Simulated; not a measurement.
# KH: what a guessed cell relaxes into

Where does this trial cell of KH go when cell and atoms are let free?

Method: DFT PBE, scalar-relativistic, plane waves, PAW.

### Step 1. The system as given

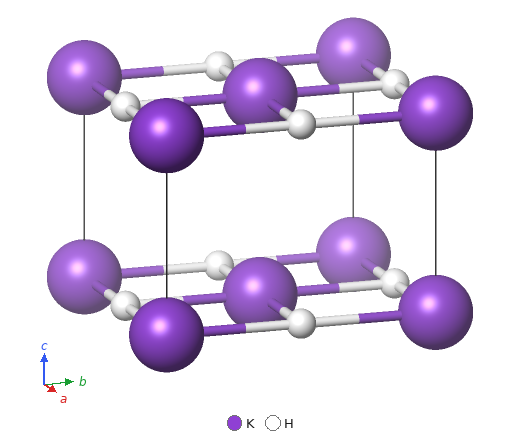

Start, viewed slightly off an axis; potassium purple, hydrogen white. Atoms on the faces are drawn again on the opposite ones. The cell drawn here is the conventional one.

As a file:

```
K H
1.0
     2.51565   -2.83166    0.00000
     2.51565    2.83166    0.00000
     0.00000    0.00000    4.08614
K H
1 1
Direct
  0.00000 0.00000 0.00000
  0.50000 0.50000 0.00000
```

The cell is invented: random cell by space group and Wyckoff sites (Cmmm, No. 65). The dimensions are guesses.

### Step 2. Probe: one point on a coarse mesh

Input file input.yaml:

```yaml
crystal:
  lattice:
    - [2.51564998, -2.83166234, 0.0]
    - [2.51564998, 2.83166234, 0.0]
    - [0.0, 0.0, 4.08614133]
  atoms:
    - { symbol: K, position: [0.0, 0.0, 0.0] }
    - { symbol: H, position: [0.5, 0.5, 0.0] }
basis:
  ecutwfc: 420
kpoints:
  mp_grid: { grid: [4, 4, 4] }
hamiltonian:
  xc: pbe
scf:
  occupations: { method: gaussian, width: 0.1 }
  lower_state_search: "off"
output:
  forces: true
  stress: true
  eigenvalues: true
```

The run is started by

```
$ dft run input.yaml --threads 1 --pin off --max-ram 2560MiB --backend cpu --events-out ev --progress --plain --runs-dir out
```

Log, cut to the lines that bear on the results:

```text
[...]
SCF converged after 6 iterations
Free energy (F): -1553.721534 eV
[...]
E sigma→0 (E₀):  -1553.721534 eV
Fermi energy:    2.199917 eV
[...]
--- Forces (eV/Å), atoms counted from 1 ---
  atom   1  K     -0.00000000     0.00000000     0.00000000
  atom   2  H     -0.00000000     0.00000000     0.00000000
[...]
--- Stress (GPa, compression-positive) ---
        2.065385      -0.000000       0.000000
       -0.000000      -1.029785       0.000000
        0.000000       0.000000       1.122395
  P = ⅓ Tr σ = 0.7193 GPa (7.193 kbar)
--- Band table (eV; the first three rows and the last of 21) ---
  k-point 0: bands = ["-28.9214", "-12.5126", "-12.2422", "-12.1979", "-1.1505", "4.3515", "6.6185", "9.3793", "9.7582"]
[...]
```

Run time: 0.75 s. Hardware: 1 thread of Intel Xeon at 2.60GHz (Ice Lake), shared host; peak memory 0.33 GiB.

The probe gives pressure 0.7 GPa, largest force 0.00 eV/Å, gap on this mesh 2.59 eV. A cheap, loose relaxation comes first.

### Step 3. Coarse relaxation

Changes to input.yaml since step 2:

```diff
@@ -21 +21,6 @@
   eigenvalues: true
+relax:
+  adjacent_minimum: "off"
+  f_tol: 0.04
+  max_steps: 70
+  cell: { stress_tol: 0.4 }
```

The run is started by

```
$ dft run input.yaml --threads 1 --pin off --max-ram 2560MiB --backend cpu --events-out ev --progress --plain --runs-dir out
```

Log:

```text
Warning: RAYON_NUM_THREADS=1 ignored (pool sized by the plan → 1); use --threads N
Engine: dft, x86_64-unknown-linux-gnu
Pseudopotentials: kind: paw
Pseudopotential: K, paw, valence charge 9, recommended cutoff 420 eV (normal), K.paw
Pseudopotential: H, paw, valence charge 1, recommended cutoff 420 eV (normal), H.paw
Functional definition: PBE
  parameter kappa = 0.804
  parameter beta = 0.06672455060314922
  exchange = pbe_x(kappa = kappa, mu = beta*pi^2/3)
  correlation = pbe_c(beta = beta)
Crystal: 2 atoms, lattice volume = 58.215 Å³
Basis set: ecut = 420 eV, 1165 PW (Γ), exchange–correlation on 54×54×60 points (8 copies of the dense FFT grid, shifted against one another)
Bands: 9, of which v1, the nominal top of the filled ones, is band 5 counted from 1 (4 counted from 0)
Symmetry: 8 space group operations
Space group: Cmmm (ITA 65), of the structure as read, at distance tolerance 3.9e-5 Å
k-points: 21 of 64
Non-local potential: K, projectors of the file, l = 0: 3, l = 1: 2, l = 2: 2
Non-local potential: H, projectors of the file, l = 0: 2, l = 1: 1
PAW form: soft (Blöchl's): semilocal exchange-correlation on the pseudo side does not see the compensation charge
PAW one-centre angular grid: K, 110 points (default); XC on 64 Gauss nodes
PAW one-centre angular grid: H, 110 points (default); XC on 64 Gauss nodes
Initial density: superposition of atomic densities (neutral atoms: chi_scale 0, normalization atom), corrected by the library's trained network
Initial wavefunctions: pseudopotential atomic-orbital guess
Functional: x = pbe(κ = 0.804, μ = 0.2195149727645171), c = pbe(β = 0.06672455060314922)
SCF iter   1: F=—  HF=-1553.720429 eV  |F-HF|=—  |Δ(HF+E_count)|=         —  Δρ=1.49e-3  dr2=3.19e-3  ethr=1.77e-3  ⟨swp⟩=5.6  Hψ=1402  notcnv=0
preconditioner: auto → none  [insulator: Δε(μ)=2.567 eV  Ē_g=15.935 eV  σ=0.100 eV  W_gap=1.00  n_scr=6 (ndim 8)  ℏωp=13.8 eV  f_vac=0.161  D(μ)=0.00/eV (n_scr^D=0)  ε∞_Penn≈1.7]
SCF iter   2: F=—  HF=-1553.720866 eV  |F-HF|=—  |Δ(HF+E_count)|=   4.37e-4  Δρ=5.17e-4  dr2=4.58e-4  ethr=3.19e-5  ⟨swp⟩=2.0  Hψ=384  notcnv=0
SCF iter   3: F=—  HF=-1553.721469 eV  |F-HF|=—  |Δ(HF+E_count)|=   6.03e-4  Δρ=1.93e-4  dr2=3.54e-5  ethr=4.58e-6  ⟨swp⟩=2.6  Hψ=276  notcnv=0
SCF iter   4: F=—  HF=-1553.721531 eV  |F-HF|=—  |Δ(HF+E_count)|=   6.21e-5  Δρ=3.90e-5  dr2=8.69e-7  ethr=3.54e-7  ⟨swp⟩=2.8  Hψ=290  notcnv=0
iter 5 did not close the SCF: its close was put off for the readings that it lacked (scf_convergence_deferred on its scf_iter line)
SCF iter   5: F=-1553.721534 eV  HF=-1553.721534 eV  |F-HF|=1.53e-7  |Δ(HF+E_count)|=   2.90e-6  Δρ=8.16e-6  dr2=2.63e-8  ethr=8.69e-9  ⟨swp⟩=2.0  Hψ=274  notcnv=0
SCF iter   6: F=-1553.721534 eV  HF=-1553.721534 eV  |F-HF|=9.42e-10  |Δ(HF+E_count)|=   1.85e-7  Δρ=5.19e-7  dr2=1.27e-10  ethr=2.63e-10  ⟨swp⟩=2.4  Hψ=750  notcnv=0
SCF 1 converged in 6 iterations: F = -1553.721534 eV  dr2 = 1.27e-10
relax step   1: F+E_penalty+E_count = -1553.72153422 eV  Δ(F+E_penalty+E_count) = +0.000e0 eV  max|allowed force component| = 1.479e-31 eV/Å  Δτ_max = 0.0000 Å  P = +0.719 GPa  Ω = 58.215 Å³  (6 SCF iters, dr2 threshold 1.00e-7 eV, accepted)
Crystal: 2 atoms, lattice volume = 60.521 Å³
Basis set: ecut = 420 eV, 1211 PW (Γ), exchange–correlation on 54×54×60 points (8 copies of the dense FFT grid, shifted against one another)
Initial density: handed on by an earlier stage of this run
Initial wavefunctions: those handed on with the density
iter 1 solved again at ethr=2.71e-5 eV; its pass at ethr=3.10e-3 eV (dr2=2.71e-3 eV) is discarded
SCF iter   1: F=—  HF=-1553.752941 eV  |F-HF|=—  |Δ(HF+E_count)|=         —  Δρ=1.71e-3  dr2=2.72e-3  ethr=2.71e-5  ⟨swp⟩=1.8  Hψ=1734  notcnv=0
preconditioner: auto → none  [insulator: Δε(μ)=2.557 eV  Ē_g=15.930 eV  σ=0.100 eV  W_gap=1.00  n_scr=6 (ndim 8)  ℏωp=13.5 eV  f_vac=0.230  D(μ)=0.00/eV (n_scr^D=0)  ε∞_Penn≈1.7]
SCF iter   2: F=—  HF=-1553.752380 eV  |F-HF|=—  |Δ(HF+E_count)|=   5.61e-4  Δρ=3.73e-4  dr2=1.25e-4  ethr=2.71e-5  ⟨swp⟩=2.0  Hψ=210  notcnv=0
SCF iter   3: F=—  HF=-1553.752481 eV  |F-HF|=—  |Δ(HF+E_count)|=   1.01e-4  Δρ=1.57e-4  dr2=1.50e-5  ethr=1.25e-6  ⟨swp⟩=2.4  Hψ=246  notcnv=0
SCF iter   4: F=—  HF=-1553.752512 eV  |F-HF|=—  |Δ(HF+E_count)|=   3.06e-5  Δρ=4.00e-5  dr2=8.86e-7  ethr=1.50e-7  ⟨swp⟩=2.9  Hψ=279  notcnv=0
SCF iter   5: F=-1553.752513 eV  HF=-1553.752513 eV  |F-HF|=3.34e-8  |Δ(HF+E_count)|=   7.68e-7  Δρ=5.75e-6  dr2=1.73e-8  ethr=2.00e-9  ⟨swp⟩=5.9  Hψ=1034  notcnv=0
SCF 2 converged in 5 iterations: F = -1553.752513 eV  dr2 = 1.73e-8
relax step   2: F+E_penalty+E_count = -1553.75251272 eV  Δ(F+E_penalty+E_count) = -3.098e-2 eV  max|allowed force component| = 1.479e-31 eV/Å  Δτ_max = 0.0000 Å  P = +0.306 GPa  Ω = 60.521 Å³  energy of the carried Pulay correction = -4.021e-4 eV  (5 SCF iters, dr2 threshold 2.00e-7 eV, accepted)
Crystal: 2 atoms, lattice volume = 62.698 Å³
Basis set: ecut = 420 eV, 1219 PW (Γ), exchange–correlation on 54×54×60 points (8 copies of the dense FFT grid, shifted against one another)
iter 1 solved again at ethr=9.42e-6 eV; its pass at ethr=3.10e-3 eV (dr2=9.42e-4 eV) is discarded
SCF iter   1: F=—  HF=-1553.775792 eV  |F-HF|=—  |Δ(HF+E_count)|=         —  Δρ=1.05e-3  dr2=9.40e-4  ethr=9.42e-6  ⟨swp⟩=1.8  Hψ=1835  notcnv=0
preconditioner: auto → none  [insulator: Δε(μ)=2.553 eV  Ē_g=15.901 eV  σ=0.100 eV  W_gap=1.00  n_scr=6 (ndim 8)  ℏωp=13.3 eV  f_vac=0.260  D(μ)=0.00/eV (n_scr^D=0)  ε∞_Penn≈1.7]
SCF iter   2: F=—  HF=-1553.776220 eV  |F-HF|=—  |Δ(HF+E_count)|=   4.28e-4  Δρ=5.11e-4  dr2=1.78e-4  ethr=9.40e-6  ⟨swp⟩=2.0  Hψ=229  notcnv=0
SCF iter   3: F=—  HF=-1553.776514 eV  |F-HF|=—  |Δ(HF+E_count)|=   2.94e-4  Δρ=1.30e-4  dr2=1.29e-5  ethr=1.78e-6  ⟨swp⟩=2.0  Hψ=224  notcnv=0
SCF iter   4: F=-1553.776539 eV  HF=-1553.776538 eV  |F-HF|=3.84e-7  |Δ(HF+E_count)|=   2.43e-5  Δρ=1.39e-5  dr2=1.64e-7  ethr=2.00e-9  ⟨swp⟩=4.8  Hψ=1187  notcnv=0
SCF 3 converged in 4 iterations: F = -1553.776539 eV  dr2 = 1.64e-7
relax step   3: F+E_penalty+E_count = -1553.77653884 eV  Δ(F+E_penalty+E_count) = -2.403e-2 eV  max|allowed force component| = 4.930e-32 eV/Å  Δτ_max = 0.0000 Å  P = +0.315 GPa  Ω = 62.698 Å³  energy of the carried Pulay correction = -7.585e-4 eV  (4 SCF iters, dr2 threshold 2.00e-7 eV, accepted)
Crystal: 2 atoms, lattice volume = 65.944 Å³
Basis set: ecut = 420 eV, 1275 PW (Γ), exchange–correlation on 54×54×60 points (8 copies of the dense FFT grid, shifted against one another)
iter 1 solved again at ethr=2.70e-5 eV; its pass at ethr=3.10e-3 eV (dr2=2.70e-3 eV) is discarded
SCF iter   1: F=—  HF=-1553.785121 eV  |F-HF|=—  |Δ(HF+E_count)|=         —  Δρ=1.42e-3  dr2=2.64e-3  ethr=2.70e-5  ⟨swp⟩=2.0  Hψ=1791  notcnv=0
preconditioner: auto → none  [insulator: Δε(μ)=2.479 eV  Ē_g=15.830 eV  σ=0.100 eV  W_gap=1.00  n_scr=6 (ndim 8)  ℏωp=12.9 eV  f_vac=0.299  D(μ)=0.00/eV (n_scr^D=0)  ε∞_Penn≈1.7]
SCF iter   2: F=—  HF=-1553.784518 eV  |F-HF|=—  |Δ(HF+E_count)|=   6.02e-4  Δρ=4.15e-4  dr2=1.80e-4  ethr=2.64e-5  ⟨swp⟩=2.0  Hψ=239  notcnv=0
SCF iter   3: F=—  HF=-1553.784789 eV  |F-HF|=—  |Δ(HF+E_count)|=   2.71e-4  Δρ=1.87e-4  dr2=2.91e-5  ethr=1.80e-6  ⟨swp⟩=2.4  Hψ=250  notcnv=0
SCF iter   4: F=—  HF=-1553.784878 eV  |F-HF|=—  |Δ(HF+E_count)|=   8.88e-5  Δρ=4.17e-5  dr2=1.03e-6  ethr=2.91e-7  ⟨swp⟩=2.7  Hψ=273  notcnv=0
SCF iter   5: F=-1553.784879 eV  HF=-1553.784879 eV  |F-HF|=9.37e-8  |Δ(HF+E_count)|=   5.01e-7  Δρ=6.70e-6  dr2=2.25e-8  ethr=2.00e-9  ⟨swp⟩=5.9  Hψ=1038  notcnv=0
SCF 4 converged in 5 iterations: F = -1553.784879 eV  dr2 = 2.25e-8
relax step   4: F+E_penalty+E_count = -1553.78487871 eV  Δ(F+E_penalty+E_count) = -8.340e-3 eV  max|allowed force component| = 9.861e-32 eV/Å  Δτ_max = 0.0000 Å  P = +0.190 GPa  Ω = 65.944 Å³  energy of the carried Pulay correction = -1.300e-3 eV  (5 SCF iters, dr2 threshold 2.00e-7 eV, accepted)
Crystal: 2 atoms, lattice volume = 69.355 Å³
Basis set: ecut = 420 eV, 1337 PW (Γ), exchange–correlation on 54×54×60 points (8 copies of the dense FFT grid, shifted against one another)
iter 1 solved again at ethr=3.45e-5 eV; its pass at ethr=3.10e-3 eV (dr2=3.45e-3 eV) is discarded
SCF iter   1: F=—  HF=-1553.789809 eV  |F-HF|=—  |Δ(HF+E_count)|=         —  Δρ=1.54e-3  dr2=3.41e-3  ethr=3.45e-5  ⟨swp⟩=1.7  Hψ=1765  notcnv=0
preconditioner: auto → none  [insulator: Δε(μ)=2.434 eV  Ē_g=15.757 eV  σ=0.100 eV  W_gap=1.00  n_scr=6 (ndim 8)  ℏωp=12.6 eV  f_vac=0.326  D(μ)=0.00/eV (n_scr^D=0)  ε∞_Penn≈1.6]
SCF iter   2: F=—  HF=-1553.788391 eV  |F-HF|=—  |Δ(HF+E_count)|=   1.42e-3  Δρ=4.04e-4  dr2=1.94e-4  ethr=3.41e-5  ⟨swp⟩=2.0  Hψ=247  notcnv=0
SCF iter   3: F=—  HF=-1553.788627 eV  |F-HF|=—  |Δ(HF+E_count)|=   2.35e-4  Δρ=1.90e-4  dr2=3.16e-5  ethr=1.94e-6  ⟨swp⟩=2.0  Hψ=219  notcnv=0
SCF iter   4: F=—  HF=-1553.788762 eV  |F-HF|=—  |Δ(HF+E_count)|=   1.35e-4  Δρ=2.53e-5  dr2=4.12e-7  ethr=3.16e-7  ⟨swp⟩=2.1  Hψ=239  notcnv=0
SCF iter   5: F=—  HF=-1553.788765 eV  |F-HF|=—  |Δ(HF+E_count)|=   2.55e-6  Δρ=4.08e-6  dr2=1.00e-8  ethr=4.12e-9  ⟨swp⟩=2.0  Hψ=292  notcnv=0
SCF iter   6: F=-1553.788765 eV  HF=-1553.788765 eV  |F-HF|=1.04e-9  |Δ(HF+E_count)|=   9.78e-8  Δρ=4.73e-7  dr2=1.04e-10  ethr=1.28e-11  ⟨swp⟩=6.3  Hψ=1028  notcnv=0
SCF 5 converged in 6 iterations: F = -1553.788765 eV  dr2 = 1.04e-10
relax step   5: F+E_penalty+E_count = -1553.78876465 eV  Δ(F+E_penalty+E_count) = -3.886e-3 eV  max|allowed force component| = 1.233e-31 eV/Å  Δτ_max = 0.0000 Å  P = +0.032 GPa  Ω = 69.355 Å³  energy of the carried Pulay correction = -1.842e-3 eV  (6 SCF iters, accepted)
Crystal: 2 atoms, lattice volume = 71.108 Å³
Basis set: ecut = 420 eV, 1401 PW (Γ), exchange–correlation on 54×54×60 points (8 copies of the dense FFT grid, shifted against one another)
iter 1 solved again at ethr=7.59e-6 eV; its pass at ethr=3.10e-3 eV (dr2=7.59e-4 eV) is discarded
SCF iter   1: F=—  HF=-1553.788978 eV  |F-HF|=—  |Δ(HF+E_count)|=         —  Δρ=6.93e-4  dr2=7.36e-4  ethr=7.59e-6  ⟨swp⟩=2.4  Hψ=1757  notcnv=0
preconditioner: auto → none  [insulator: Δε(μ)=2.470 eV  Ē_g=15.726 eV  σ=0.100 eV  W_gap=1.00  n_scr=6 (ndim 8)  ℏωp=12.5 eV  f_vac=0.335  D(μ)=0.00/eV (n_scr^D=0)  ε∞_Penn≈1.6]
SCF iter   2: F=—  HF=-1553.788891 eV  |F-HF|=—  |Δ(HF+E_count)|=   8.76e-5  Δρ=2.26e-4  dr2=6.23e-5  ethr=7.36e-6  ⟨swp⟩=2.0  Hψ=213  notcnv=0
SCF iter   3: F=—  HF=-1553.789112 eV  |F-HF|=—  |Δ(HF+E_count)|=   2.21e-4  Δρ=9.49e-5  dr2=8.54e-6  ethr=6.23e-7  ⟨swp⟩=2.0  Hψ=210  notcnv=0
SCF iter   4: F=—  HF=-1553.789137 eV  |F-HF|=—  |Δ(HF+E_count)|=   2.50e-5  Δρ=1.57e-5  dr2=1.45e-7  ethr=8.54e-8  ⟨swp⟩=2.2  Hψ=230  notcnv=0
SCF iter   5: F=—  HF=-1553.789137 eV  |F-HF|=—  |Δ(HF+E_count)|=   4.18e-7  Δρ=2.33e-6  dr2=2.80e-9  ethr=1.45e-9  ⟨swp⟩=2.0  Hψ=292  notcnv=0
SCF iter   6: F=-1553.789137 eV  HF=-1553.789137 eV  |F-HF|=1.36e-10  |Δ(HF+E_count)|=   2.87e-8  Δρ=3.41e-7  dr2=5.36e-11  ethr=1.28e-11  ⟨swp⟩=5.2  Hψ=967  notcnv=0
SCF 6 converged in 6 iterations: F = -1553.789137 eV  dr2 = 5.36e-11
relax step   6: F+E_penalty+E_count = -1553.78913703 eV  Δ(F+E_penalty+E_count) = -3.724e-4 eV  max|allowed force component| = 2.465e-32 eV/Å  Δτ_max = 0.0000 Å  P = -0.021 GPa  Ω = 71.108 Å³  energy of the carried Pulay correction = -2.110e-3 eV  (6 SCF iters, accepted)
Basis set: ecut = 420 eV, 1401 PW (Γ), exchange–correlation on 54×54×72 points (8 copies of the dense FFT grid, shifted against one another)
Initial wavefunctions: pseudopotential atomic-orbital guess (no wavefunctions were taken with the density)
iter 1 solved again at ethr=4.92e-7 eV; its pass at ethr=3.10e-3 eV (dr2=4.92e-5 eV) is discarded
SCF iter   1: F=—  HF=-1553.794255 eV  |F-HF|=—  |Δ(HF+E_count)|=         —  Δρ=6.28e-4  dr2=3.01e-5  ethr=4.92e-7  ⟨swp⟩=2.4  Hψ=1904  notcnv=0
preconditioner: auto → none  [insulator: Δε(μ)=2.462 eV  Ē_g=15.712 eV  σ=0.100 eV  W_gap=1.00  n_scr=6 (ndim 8)  ℏωp=12.5 eV  f_vac=0.331  D(μ)=0.00/eV (n_scr^D=0)  ε∞_Penn≈1.6]
SCF iter   2: F=—  HF=-1553.796146 eV  |F-HF|=—  |Δ(HF+E_count)|=   1.89e-3  Δρ=3.19e-4  dr2=7.94e-6  ethr=3.01e-7  ⟨swp⟩=2.3  Hψ=273  notcnv=0
SCF iter   3: F=—  HF=-1553.797107 eV  |F-HF|=—  |Δ(HF+E_count)|=   9.60e-4  Δρ=3.95e-5  dr2=1.23e-6  ethr=7.94e-8  ⟨swp⟩=2.6  Hψ=261  notcnv=0
SCF iter   4: F=—  HF=-1553.797108 eV  |F-HF|=—  |Δ(HF+E_count)|=   1.45e-6  Δρ=1.49e-5  dr2=6.41e-8  ethr=1.23e-8  ⟨swp⟩=2.0  Hψ=210  notcnv=0
SCF iter   5: F=—  HF=-1553.797109 eV  |F-HF|=—  |Δ(HF+E_count)|=   1.15e-6  Δρ=1.92e-6  dr2=2.95e-9  ethr=6.41e-10  ⟨swp⟩=2.0  Hψ=214  notcnv=0
SCF iter   6: F=-1553.797109 eV  HF=-1553.797109 eV  |F-HF|=1.84e-9  |Δ(HF+E_count)|=  4.52e-11  Δρ=3.85e-7  dr2=8.29e-11  ethr=1.28e-11  ⟨swp⟩=4.0  Hψ=562  notcnv=0
SCF 7 converged in 6 iterations: F = -1553.797109 eV  dr2 = 8.29e-11
relax step   7: F+E_penalty+E_count = -1553.79710935 eV  Δ(F+E_penalty+E_count) = -7.972e-3 eV  max|allowed force component| = 1.479e-31 eV/Å  Δτ_max = 0.0000 Å  P = +0.083 GPa  Ω = 71.108 Å³  stress off target by 2.33e-1 GPa  SCF on the basis re-selected at this cell (its energy is not comparable with the rows above)  (6 SCF iters)
basis re-selected at this cell: Δ(F+E_penalty+E_count) = -7.972e-3 eV, ΔP = +0.104 GPa vs the last step (what re-selecting the basis moved, of the pressure what is left beyond the Pulay correction that the steps carried, after the strain that the cell walked since its last selection, with what the two solves' SCF thresholds leave and, on support functions, any second-order correction that the steps lacked; it is no measure of the basis error at this ecutwfc). The dense FFT grid was sized anew with the basis: this SCF ran on 27×27×36 points, the steps before it on 27×27×30, so part of this shift can come from that change (see relax.cell in the input reference). This SCF's stress stands 2.33e-1 GPa from its target on what of the cell is left free (relax.cell.stress_tol is 4.00e-1 GPa) and its largest allowed force component is 1.48e-31 eV/Å (relax.f_tol is 4.00e-2 eV/Å): within both
SCF converged after 6 iterations
Free energy (F): -1553.797109 eV
Harris-Foulkes:  -1553.797109 eV  (|F-HF|=1.84e-9)
Internal energy: -1553.797109 eV  (E = F + TS)
E sigma→0 (E₀):  -1553.797109 eV
Fermi energy:    1.121105 eV
--- Per-component energies (eV) ---
  E_band       = -139.999645
  E_kinetic    = 266.823870
  E_local      = -793.859802  (includes V_loc(G=0)·N_el)
  E_nonlocal   = 14.015382
  E_hartree    = 289.288636
  E_xc         = -143.919481
  E_vxc        = -176.149178  (∫ρ·V_xc dr)
  E_paw        = -782.268582  (= ΣΔE_a)
  E_vpaw       = -29.406026  (= ΣTr[D̂ρ^β])
  E_aug_tail   = -0.001092  (compensation charges beyond the density's cutoff)
  E_ewald      = -403.876038
  E_smearing   = -0.000000  (= −TS)
  E_closure    = -0.000000  (closes the sum)
  Σ components = -1553.797109   (vs F -1553.797109, Δ=0.00e0)
--- Forces (eV/Å), atoms counted from 1 ---
  atom   1  K      0.00000000     0.00000000     0.00000000
  atom   2  H      0.00000000     0.00000000     0.00000000
  max |Σ_I F_I| component: 4.93e-31 eV/Å
--- Stress (GPa, compression-positive) ---
        0.008179      -0.000000      -0.000000
       -0.000000       0.007370       0.000000
       -0.000000       0.000000       0.232579
  P = ⅓ Tr σ = 0.0827 GPa (0.827 kbar)
--- Band table (eV; the first three rows and the last of 21) ---
  k-point 0: bands = ["-29.7182", "-13.3519", "-13.0241", "-13.0240", "-1.7400", "3.1718", "5.8997", "6.4888", "8.6714"]
  k-point 1: bands = ["-29.7178", "-13.3641", "-13.0234", "-13.0234", "-1.5766", "2.7708", "5.9773", "6.6932", "8.3537"]
  k-point 2: bands = ["-29.7175", "-13.3762", "-13.0228", "-13.0228", "-1.3901", "2.3603", "6.0604", "7.0744", "8.1205"]
  k-point 20: bands = ["-29.6783", "-13.3143", "-13.2436", "-13.2435", "-0.4778", "5.3648", "5.3650", "6.9109", "7.2404"]
--- Relaxed structure (6 steps of the walk, 6 accepted, 1 SCFs on fresh bases) ---
  F+E_penalty+E_count = -1553.79710935 eV   max|allowed force component| = 1.479e-31 eV/Å   (the final SCF, on the basis selected at the relaxed cell)
  cell:  # Å, volume = 71.1076 Å³
    - [2.688645838427406, -2.6887554648623486, -2.407305570773492e-17]
    - [2.688645838427406, 2.6887554648623486, 2.407305570773492e-17]
    - [3.0457910686850518e-34, 3.4737866332879256e-17, 4.918140371559473]
  atoms:
    - { symbol: K, position: [-3.748199570289709e-37, -2.419798980468212e-37, 7.24454326306137e-71] }
    - { symbol: H, position: [0.5, 0.5, 3.8127297185696354e-35] }
```

It took 5.3 s on 1 thread of Intel Xeon at 2.60GHz (Ice Lake), shared host; peak memory 0.36 GiB.

Step by step:

```csv
step,energy from step 1 (eV/cell),largest force component (eV/Å),pressure (GPa),volume (Å³)
1,0.0000,0.0000,0.72,58.22
2,-0.0310,0.0000,0.31,60.52
3,-0.0550,0.0000,0.32,62.70
4,-0.0633,0.0000,0.19,65.94
5,-0.0672,0.0000,0.03,69.36
6,-0.0676,0.0000,-0.02,71.11
7,-0.0756,0.0000,0.08,71.11
```

Step 1 is the start. Step 7 repeats the geometry before it on a plane-wave basis chosen anew for that cell, so its energy need not be comparable with the rows above.

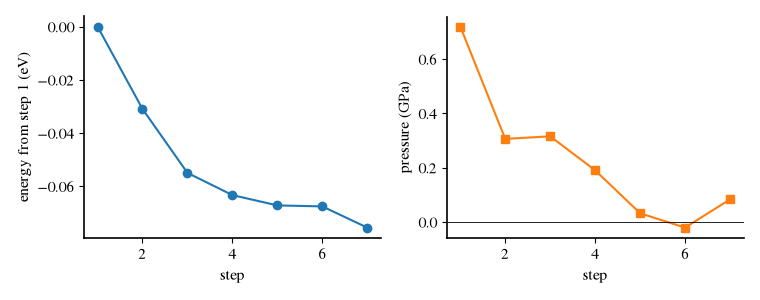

Energy and pressure along the relaxation.

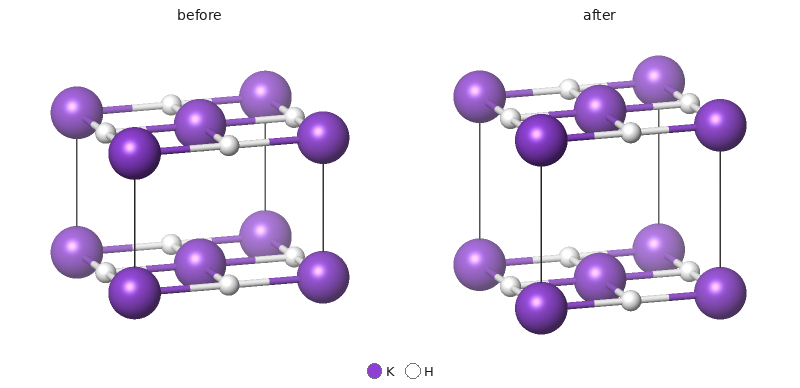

The structure before (left) and after (right) the relaxation, drawn at the same scale.

Lengths and angles in the start's conventional setting:

|  | before | after | change |
| --- | --- | --- | --- |
| a (Å) | 5.031 | 5.377 | +6.9 % |
| b (Å) | 5.663 | 5.378 | -5.0 % |
| c (Å) | 4.086 | 4.918 | +20.4 % |
| volume (Å³/atom) | 29.11 | 35.55 | +22.1 % |
| shortest distance (Å) | 2.516 | 2.689 | +6.9 % |
| space group (0.01 Å) | Cmmm | P4/mmm | changed |

(Continued in part 2 of 3.)
